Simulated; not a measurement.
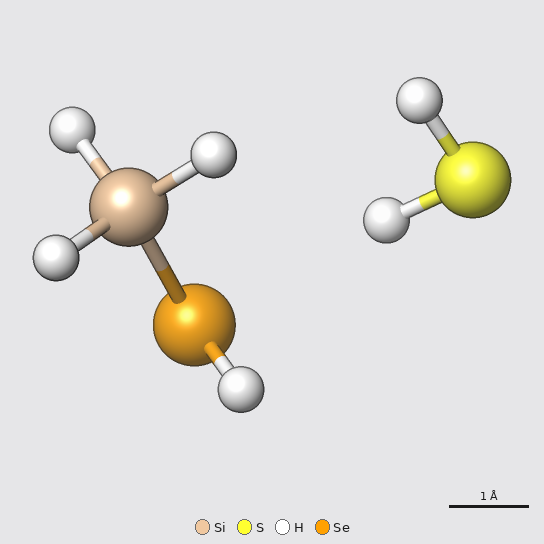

Ball-and-stick drawing of a structure. Every bond is drawn as one stick, whatever its order.

The geometry was computed by an optimisation with PBE0-D4/def2-TZVP.

Count the atoms of each element.

Answer. H₆SSeSi, 9 atoms: 6 hydrogen, 1 sulfur, 1 selenium and 1 silicon. Judged by distances it falls into 2 fragments: H4SeSi, H2S.

Count the bonded pairs by element.

Answer. 3 Si–H, 2 S–H, 1 Se–H, 1 Se–Si. Sticks follow a distance rule.

How many sets of symmetry-equivalent atoms are there?

Answer. 9: 1 Si, 1 S, 1 H, 1 H, 1 H, 1 H, 1 Se, 1 H, 1 H.

The PBE0-D4/def2-TZVP run behind this (9 atoms in its input) needed 2.2 min on 4 threads of virtual AMD Turin. The host was shared with other jobs. The program was a development build.
